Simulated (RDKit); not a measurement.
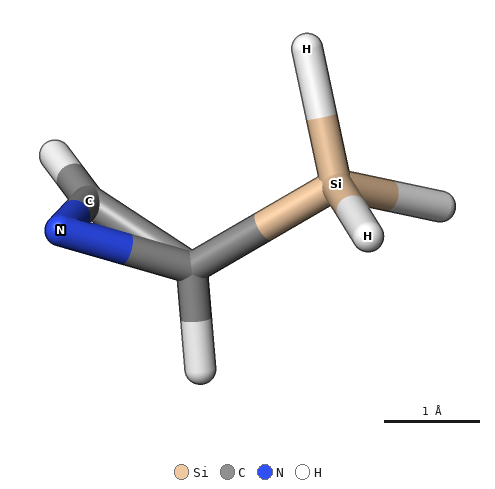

**Figure 1.** The starting structure (stick view, seen at a tilt).

**Run report: C2H5NSi, geometry relaxation**

C2H5NSi, SMILES [SiH3]C1C=N1, computed with MMFF94 (RDKit 2026.09.1).

The geometry comes from this level: GFN2-xTB.

## Input file (job.py)
```python
import json
import numpy as np
from rdkit import Chem
from rdkit.Chem import AllChem
from rdkit.Chem import rdDetermineBonds

m = Chem.MolFromXYZFile("mol.xyz")
rdDetermineBonds.DetermineBonds(m, charge=0)
print("perceived SMILES:", Chem.MolToSmiles(Chem.RemoveHs(m)))
symbols = [a.GetSymbol() for a in m.GetAtoms()]
start = m.GetConformer().GetPositions().copy()

props = AllChem.MMFFGetMoleculeProperties(m, mmffVariant="MMFF94")
ff = AllChem.MMFFGetMoleculeForceField(m, props)
e0 = ff.CalcEnergy()
print(f"start   E = {e0:.5f} kcal/mol")
path, flag, n = [], 1, 0
while flag and n < 2000:
    flag = ff.Minimize(maxIts=20, forceTol=0.0001)
    n += 20
    path.append((n, ff.CalcEnergy(), m.GetConformer().GetPositions().tolist()))
    print(f"{n:5d}   E = {path[-1][1]:.5f} kcal/mol")
print("converged" if flag == 0 else "iteration limit reached")
final = m.GetConformer().GetPositions()
for a, p in zip(symbols, final):
    print(f"{a:<2} {p[0]:11.5f} {p[1]:11.5f} {p[2]:11.5f}")
print(f"energy gained {e0 - path[-1][1]:.4f} kcal/mol")
json.dump(dict(symbols=symbols, start=start.tolist(), start_energy=e0, energy=path[-1][1], final=final.tolist(), path=path, success=flag == 0), open("results.json", "w"))
```

## File mol.xyz
```
9

Si    -0.500880     0.933710    -0.749280
C      0.338350    -0.630570    -0.108050
C      0.434770    -0.941790     1.310370
N      1.508260    -0.497760     0.860770
H     -1.814090     0.530920    -1.259830
H     -0.649050     1.864790     0.369020
H      0.298720     1.528340    -1.817340
H      0.430610    -1.475420    -0.789130
H     -0.046700    -1.312210     2.183470
```

Command:
```bash
python job.py
```

## The program's output
```
perceived SMILES: [SiH3][C@@H]1C=N1
start   E = 30.12619 kcal/mol
   20   E = 25.89535 kcal/mol
   40   E = 25.89126 kcal/mol
   60   E = 25.89107 kcal/mol
   80   E = 25.89105 kcal/mol
  100   E = 25.89105 kcal/mol
  120   E = 25.89105 kcal/mol
converged
Si    -0.46784     0.87340    -0.69318
C      0.39268    -0.65825    -0.11727
C      0.45898    -0.88926     1.27408
N      1.57572    -0.52179     0.85869
H     -1.82198     0.51568    -1.18846
H     -0.66069     1.84682     0.41301
H      0.25694     1.52949    -1.81102
H      0.47990    -1.48562    -0.80610
H     -0.21372    -1.21046     2.07025
energy gained 4.2351 kcal/mol
```

## Trajectory as extended XYZ (Å, eV, eV/Å), 6 frames, from step=20 to step=120
```
9
Properties=species:S:1:pos:R:3 step=20 energy=1.12293
Si   -0.4670    0.8730   -0.6942
C     0.3875   -0.6615   -0.1168
C     0.4641   -0.8856    1.2751
N     1.5785   -0.5231    0.8505
H    -1.8172    0.5226   -1.2051
H    -0.6747    1.8333    0.4205
H     0.2644    1.5334   -1.8038
H     0.4681   -1.4909   -0.8042
H    -0.2036   -1.2013    2.0779
9
Properties=species:S:1:pos:R:3 step=40 energy=1.12275
Si   -0.4684    0.8730   -0.6932
C     0.3896   -0.6599   -0.1172
C     0.4622   -0.8872    1.2743
N     1.5780   -0.5242    0.8527
H    -1.8190    0.5161   -1.1984
H    -0.6689    1.8420    0.4158
H     0.2626    1.5340   -1.8040
H     0.4717   -1.4893   -0.8042
H    -0.2078   -1.2045    2.0743
9
Properties=species:S:1:pos:R:3 step=60 energy=1.12274
Si   -0.4678    0.8736   -0.6930
C     0.3931   -0.6579   -0.1173
C     0.4585   -0.8896    1.2740
N     1.5754   -0.5214    0.8596
H    -1.8222    0.5151   -1.1868
H    -0.6594    1.8481    0.4124
H     0.2562    1.5286   -1.8120
H     0.4810   -1.4849   -0.8064
H    -0.2147   -1.2116    2.0695
9
Properties=species:S:1:pos:R:3 step=80 energy=1.12274
Si   -0.4678    0.8734   -0.6932
C     0.3929   -0.6582   -0.1173
C     0.4588   -0.8894    1.2741
N     1.5756   -0.5216    0.8590
H    -1.8221    0.5156   -1.1878
H    -0.6602    1.8471    0.4129
H     0.2566    1.5292   -1.8115
H     0.4804   -1.4854   -0.8062
H    -0.2141   -1.2108    2.0700
9
Properties=species:S:1:pos:R:3 step=100 energy=1.12274
Si   -0.4679    0.8734   -0.6932
C     0.3927   -0.6583   -0.1173
C     0.4590   -0.8892    1.2741
N     1.5757   -0.5218    0.8587
H    -1.8220    0.5157   -1.1884
H    -0.6607    1.8468    0.4130
H     0.2570    1.5295   -1.8110
H     0.4800   -1.4856   -0.8061
H    -0.2137   -1.2104    2.0703
9
Properties=species:S:1:pos:R:3 step=120 energy=1.12274
Si   -0.4678    0.8734   -0.6932
C     0.3927   -0.6583   -0.1173
C     0.4590   -0.8893    1.2741
N     1.5757   -0.5218    0.8587
H    -1.8220    0.5157   -1.1885
H    -0.6607    1.8468    0.4130
H     0.2569    1.5295   -1.8110
H     0.4799   -1.4856   -0.8061
H    -0.2137   -1.2105    2.0703
```

## Summary

| quantity | value |
| --- | --- |
| outcome | converged |
| total energy | 0.041260 hartree |
| hardware | 1 thread of Intel Xeon @ 2.50GHz (Skylake/Cascade Lake), 96 GiB of memory available, shared host |
| peak memory | 0.074 GiB |

The RDKit run behind this (9 atoms in its input) took 0.24 s on one thread of Intel Xeon Platinum 8259CL (Skylake/Cascade Lake). The machine was shared with other jobs.
